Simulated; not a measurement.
Geometry relaxation, with input and output: CHBClNSi

- system: CHBClNSi
- method: RKS B3LYP-D4/def2-SVP

Figures and captions count atoms from 1; the log counts them from 0 in places.

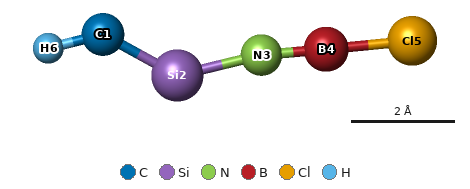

Figure 1. The starting structure (ball-and-stick view, seen on its broad side; atoms are numbered from 1 in the order of the input). Bond lengths as drawn: B–Cl 1.69 Å, B–N 1.27 Å, C–H 1.10 Å, C–Si 1.67 Å and N–Si 1.69 Å.

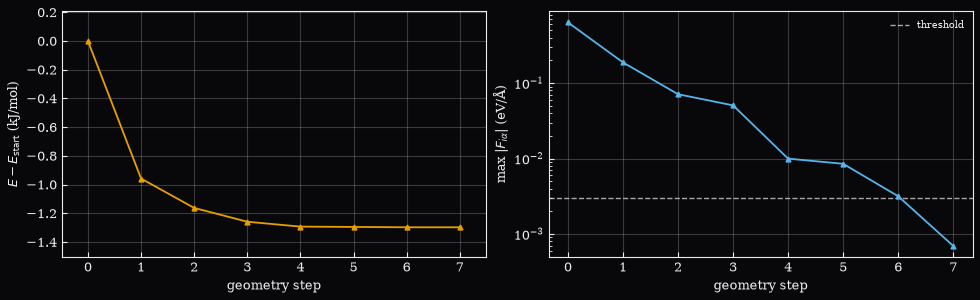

Figure 2. Progress of the relaxation, step by step (the first geometry is step 0 here and step 1 in the log).

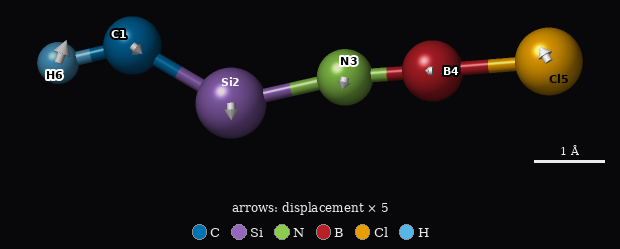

Figure 3. The starting structure with the displacements as white arrows, magnified 5 times (ball-and-stick view, seen at a tilt). The two geometries are laid on each other by the best rigid fit. The largest move after the best rigid fit is that of H6, 0.070 Å. Largest moves by element: H 0.070 Å, Cl 0.050 Å, Si 0.049 Å, C 0.039 Å, N 0.036 Å, B 0.022 Å. Among the contacts that change: C1–Si2 1.668 → 1.656 Å, N3–B4 1.274 → 1.262 Å, C1–H6 1.101 → 1.090 Å, Si2–N3 1.690 → 1.685 Å. Among the angles that change: Si2–C1–H6 137.1° → 140.7°. Over 7 geometry steps the energy falls by 1.30 kJ/mol. The largest force component goes from 0.64 to 0.0007 eV/Å. (Atoms are counted from 1 in the order of the input.)

These pictures come from the run below.

The input:
```yaml
crystal:
  periodic: [false, false, false]
  atoms:
    - { symbol: C, position_ang: [-0.605052, -1.353053, 1.814043] }
    - { symbol: Si, position_ang: [0.364239, -0.636879, 0.6611] }
    - { symbol: "N", position_ang: [0.186931, 0.460524, -0.611466] }
    - { symbol: B, position_ang: [0.239141, 1.264585, -1.598044] }
    - { symbol: Cl, position_ang: [0.29503, 2.334418, -2.906682] }
    - { symbol: H, position_ang: [-0.480289, -2.069597, 2.641049] }
basis:
  gaussian: { orbitals: def2-SVP }
hamiltonian:
  xc: { name: B3LYP }
  dispersion: d4
output:
  forces: true
relax:
  f_tol: 0.003
  max_steps: 120
```

Launched with:
```bash
dft run input.yaml --threads 1 --pin off --max-ram 2560MiB --backend cpu --events-out ev --progress --plain --runs-dir out
```

Log:
```
The last accepted step is kept in [file] (removed where the run ends without a failure and the disk answers)
Engine: dft, aarch64-unknown-linux-gnu
Functional definition: B3LYP
  parameter a0 = 0.2
  parameter ax = 0.72
  parameter ac = 0.81
  exchange = (1 - a0 - ax)*slater_x + ax*b88_x + a0*exact_x
  correlation = (1 - ac)*vwn_rpa_c + ac*lyp_c
881 factors; integrals over basis functions are off by at most 3.1e-4 eV
mean field evaluation 1: about -23590.7357 eV, gradient 8.5e1 eV
mean field evaluation 2: about -23528.3533 eV, gradient 1.4e2 eV
mean field evaluation 4: about -23606.7953 eV, gradient 3.0e1 eV
mean field evaluation 8: about -23609.6807 eV, gradient 3.7e-1 eV
mean field evaluation 16: about -23609.7121 eV, gradient 6.8e-5 eV
mean field -23609.71211120 eV, -867.6409168490 hartree, gradient 6.8e-5 eV, S^2 0.000000; 0 other end points of the search recorded, 0 dependent functions left out
the calculation of the forces begins
reference -23609.71235002 eV, -867.6409256256 hartree; 25, 25 occupied and 58, 58 virtual orbitals, 881 factors
relax step   1: F+E_penalty+E_count = -23609.98482642 eV  Δ(F+E_penalty+E_count) = +0.000e0 eV  max|allowed force component| = 6.370e-1 eV/Å  Δτ_max = 0.0000 Å  (30 SCF iters, accepted)
these checks for a lower state are left out or cut short: starts, cluster_reference, orbital_swaps, neighbouring_geometries, increment
881 factors; integrals over basis functions are off by at most 3.0e-4 eV
mean field -23609.72108969 eV, -867.6412468024 hartree, gradient 2.4e-5 eV, S^2 0.000000; 0 other end points of the search recorded, 0 dependent functions left out
the calculation of the forces begins
reference -23609.72132815 eV, -867.6412555654 hartree; 25, 25 occupied and 58, 58 virtual orbitals, 881 factors
relax step   2: F+E_penalty+E_count = -23609.99475216 eV  Δ(F+E_penalty+E_count) = -9.926e-3 eV  max|allowed force component| = 1.879e-1 eV/Å  Δτ_max = 0.0195 Å  (36 SCF iters, accepted)
these checks for a lower state are left out or cut short: starts, cluster_reference, orbital_swaps, neighbouring_geometries, increment
881 factors; integrals over basis functions are off by at most 3.0e-4 eV
mean field evaluation 32: about -23609.7228 eV, gradient 2.4e-5 eV
mean field -23609.72276168 eV, -867.6413082468 hartree, gradient 2.4e-5 eV, S^2 0.000000; 0 other end points of the search recorded, 0 dependent functions left out
the calculation of the forces begins
reference -23609.72300013 eV, -867.6413170097 hartree; 25, 25 occupied and 58, 58 virtual orbitals, 881 factors
relax step   3: F+E_penalty+E_count = -23609.99687162 eV  Δ(F+E_penalty+E_count) = -2.119e-3 eV  max|allowed force component| = 7.121e-2 eV/Å  Δτ_max = 0.0170 Å  (36 SCF iters, accepted)
these checks for a lower state are left out or cut short: starts, cluster_reference, orbital_swaps, neighbouring_geometries, increment
881 factors; integrals over basis functions are off by at most 3.0e-4 eV
mean field -23609.72361355 eV, -867.6413395527 hartree, gradient 2.4e-5 eV, S^2 0.000000; 0 other end points of the search recorded, 0 dependent functions left out
the calculation of the forces begins
reference -23609.72385225 eV, -867.6413483247 hartree; 25, 25 occupied and 58, 58 virtual orbitals, 881 factors
relax step   4: F+E_penalty+E_count = -23609.99786851 eV  Δ(F+E_penalty+E_count) = -9.969e-4 eV  max|allowed force component| = 5.066e-2 eV/Å  Δτ_max = 0.0180 Å  (36 SCF iters, accepted)
these checks for a lower state are left out or cut short: starts, cluster_reference, orbital_swaps, neighbouring_geometries, increment
881 factors; integrals over basis functions are off by at most 3.0e-4 eV
mean field -23609.72400507 eV, -867.6413539405 hartree, gradient 2.3e-5 eV, S^2 0.000000; 0 other end points of the search recorded, 0 dependent functions left out
the calculation of the forces begins
reference -23609.72424394 eV, -867.6413627189 hartree; 25, 25 occupied and 58, 58 virtual orbitals, 881 factors
relax step   5: F+E_penalty+E_count = -23609.99822170 eV  Δ(F+E_penalty+E_count) = -3.532e-4 eV  max|allowed force component| = 9.980e-3 eV/Å  Δτ_max = 0.0162 Å  (35 SCF iters, accepted)
these checks for a lower state are left out or cut short: starts, cluster_reference, orbital_swaps, neighbouring_geometries, increment
881 factors; integrals over basis functions are off by at most 3.0e-4 eV
mean field -23609.72404706 eV, -867.6413554838 hartree, gradient 2.7e-5 eV, S^2 0.000000; 0 other end points of the search recorded, 0 dependent functions left out
the calculation of the forces begins
reference -23609.72428588 eV, -867.6413642601 hartree; 25, 25 occupied and 58, 58 virtual orbitals, 881 factors
relax step   6: F+E_penalty+E_count = -23609.99824503 eV  Δ(F+E_penalty+E_count) = -2.333e-5 eV  max|allowed force component| = 8.521e-3 eV/Å  Δτ_max = 0.0028 Å  (25 SCF iters, accepted)
these checks for a lower state are left out or cut short: starts, cluster_reference, orbital_swaps, neighbouring_geometries, increment
881 factors; integrals over basis functions are off by at most 3.0e-4 eV
mean field -23609.72408037 eV, -867.6413567078 hartree, gradient 1.1e-5 eV, S^2 0.000000; 0 other end points of the search recorded, 0 dependent functions left out
the calculation of the forces begins
reference -23609.72431901 eV, -867.6413654779 hartree; 25, 25 occupied and 58, 58 virtual orbitals, 881 factors
relax step   7: F+E_penalty+E_count = -23609.99826927 eV  Δ(F+E_penalty+E_count) = -2.424e-5 eV  max|allowed force component| = 3.168e-3 eV/Å  Δτ_max = 0.0059 Å  (28 SCF iters, accepted)
these checks for a lower state are left out or cut short: starts, cluster_reference, orbital_swaps, neighbouring_geometries, increment
881 factors; integrals over basis functions are off by at most 3.0e-4 eV
mean field -23609.72407769 eV, -867.6413566093 hartree, gradient 3.5e-5 eV, S^2 0.000000; 0 other end points of the search recorded, 0 dependent functions left out
the calculation of the forces begins
reference -23609.72431632 eV, -867.6413653789 hartree; 25, 25 occupied and 58, 58 virtual orbitals, 881 factors
relax step   8: F+E_penalty+E_count = -23609.99827016 eV  Δ(F+E_penalty+E_count) = -8.881e-7 eV  max|allowed force component| = 6.955e-4 eV/Å  Δτ_max = 0.0008 Å  (22 SCF iters, accepted)
881 factors; integrals over basis functions are off by at most 3.0e-4 eV
mean field evaluation 64: about -23609.7241 eV, gradient 3.5e-5 eV
mean field -23609.72407769 eV, -867.6413566093 hartree, gradient 3.5e-5 eV, S^2 0.000000; 1 other end points of the search recorded, 0 dependent functions left out
the calculation of the forces begins
reference -23609.72431632 eV, -867.6413653789 hartree; 25, 25 occupied and 58, 58 virtual orbitals, 881 factors
Total energy: -23609.99850879 eV, -867.6514417663 hartree
Atom 0 at    -0.577385    -1.340398     1.789972 Å, force     0.000344     0.000497    -0.000696 eV/Å
Atom 1 at     0.412663    -0.646635     0.658340 Å, force    -0.000299    -0.000390     0.000564 eV/Å
Atom 2 at     0.220805     0.448782    -0.607465 Å, force    -0.000063     0.000242    -0.000276 eV/Å
Atom 3 at     0.236364     1.251346    -1.581212 Å, force     0.000254    -0.000113     0.000058 eV/Å
Atom 4 at     0.250080     2.327514    -2.884800 Å, force    -0.000174     0.000045    -0.000001 eV/Å
Atom 5 at    -0.542526    -2.040610     2.625165 Å, force    -0.000063    -0.000281     0.000351 eV/Å
Dipole moment:     0.211030     0.354706    -0.490962 e Å
```

Trajectory as extended XYZ (Å, eV, eV/Å), 8 frames, from step=1 to step=8:
```
6
Properties=species:S:1:pos:R:3:forces:R:3 step=1 energy=-23609.98483
C    -0.6051   -1.3531    1.8140    0.3027  -0.0425  -0.0399
Si    0.3642   -0.6369    0.6611   -0.1858  -0.0532   0.1190
N     0.1869    0.4605   -0.6115    0.0235   0.4237  -0.5182
B     0.2391    1.2646   -1.5980   -0.0519  -0.5146   0.6370
Cl    0.2950    2.3344   -2.9067    0.0019  -0.0352   0.0419
H    -0.4803   -2.0696    2.6410   -0.0905   0.2219  -0.2397
6
Properties=species:S:1:pos:R:3:forces:R:3 step=2 energy=-23609.99475
C    -0.5990   -1.3472    1.8046    0.1879   0.0122  -0.0704
Si    0.3745   -0.6379    0.6591   -0.1041  -0.0303   0.0676
N     0.1911    0.4581   -0.6099    0.0070   0.0235  -0.0306
B     0.2372    1.2569   -1.5881   -0.0225  -0.0630   0.0828
Cl    0.2865    2.3274   -2.8955    0.0020  -0.0069   0.0077
H    -0.4904   -2.0573    2.6298   -0.0703   0.0644  -0.0570
6
Properties=species:S:1:pos:R:3:forces:R:3 step=3 energy=-23609.99687
C    -0.5910   -1.3433    1.7976    0.0712  -0.0122  -0.0066
Si    0.3857   -0.6403    0.6587   -0.0169   0.0110  -0.0083
N     0.1967    0.4549   -0.6076    0.0108  -0.0385   0.0432
B     0.2359    1.2533   -1.5834   -0.0135   0.0367  -0.0403
Cl    0.2774    2.3249   -2.8898    0.0009   0.0024  -0.0031
H    -0.5046   -2.0495    2.6246   -0.0525   0.0006   0.0150
6
Properties=species:S:1:pos:R:3:forces:R:3 step=4 energy=-23609.99787
C    -0.5822   -1.3422    1.7935    0.0136  -0.0148   0.0140
Si    0.3979   -0.6425    0.6577    0.0095   0.0040  -0.0076
N     0.2037    0.4526   -0.6069    0.0106  -0.0312   0.0344
B     0.2352    1.2521   -1.5818   -0.0095   0.0443  -0.0507
Cl    0.2675    2.3252   -2.8872    0.0002   0.0045  -0.0055
H    -0.5221   -2.0452    2.6247   -0.0244  -0.0068   0.0153
6
Properties=species:S:1:pos:R:3:forces:R:3 step=5 energy=-23609.99822
C    -0.5757   -1.3419    1.7913   -0.0089  -0.0011   0.0038
Si    0.4089   -0.6450    0.6575    0.0043  -0.0025   0.0016
N     0.2118    0.4506   -0.6070    0.0100   0.0020  -0.0053
B     0.2353    1.2519   -1.5816   -0.0068   0.0024  -0.0009
Cl    0.2576    2.3267   -2.8861    0.0000   0.0016  -0.0019
H    -0.5380   -2.0424    2.6259    0.0014  -0.0024   0.0027
6
Properties=species:S:1:pos:R:3:forces:R:3 step=6 energy=-23609.99824
C    -0.5760   -1.3415    1.7909   -0.0045  -0.0014   0.0031
Si    0.4107   -0.6457    0.6577   -0.0004  -0.0001   0.0003
N     0.2145    0.4501   -0.6072    0.0085   0.0011  -0.0039
B     0.2357    1.2518   -1.5816   -0.0055  -0.0011   0.0030
Cl    0.2551    2.3271   -2.8858    0.0002   0.0004  -0.0005
H    -0.5399   -2.0419    2.6259    0.0017   0.0011  -0.0018
6
Properties=species:S:1:pos:R:3:forces:R:3 step=7 energy=-23609.99827
C    -0.5774   -1.3406    1.7902   -0.0006   0.0004  -0.0003
Si    0.4119   -0.6464    0.6583    0.0016  -0.0023   0.0023
N     0.2203    0.4489   -0.6075   -0.0003   0.0027  -0.0032
B     0.2365    1.2514   -1.5813   -0.0007  -0.0008   0.0012
Cl    0.2506    2.3275   -2.8850    0.0001  -0.0001   0.0000
H    -0.5419   -2.0409    2.6253    0.0000   0.0000   0.0000
6
Properties=species:S:1:pos:R:3:forces:R:3 step=8 energy=-23609.99827
C    -0.5774   -1.3404    1.7900    0.0003   0.0005  -0.0007
Si    0.4127   -0.6466    0.6583   -0.0003  -0.0004   0.0006
N     0.2208    0.4488   -0.6075   -0.0001   0.0002  -0.0003
B     0.2364    1.2513   -1.5812    0.0003  -0.0001   0.0001
Cl    0.2501    2.3275   -2.8848   -0.0002   0.0000   0.0000
H    -0.5425   -2.0406    2.6252   -0.0001  -0.0003   0.0004
```

Key numbers:

- outcome: converged
- total energy: −23609.9985 eV
- mean-field energy: −23609.7243 eV
- largest force (length of the vector) at the end: 0.001 eV/Å
- hardware: 1 thread of Arm Neoverse V1, 24 GiB of memory available, shared host
- wall time: 32 s
- peak memory: 0.17 GiB
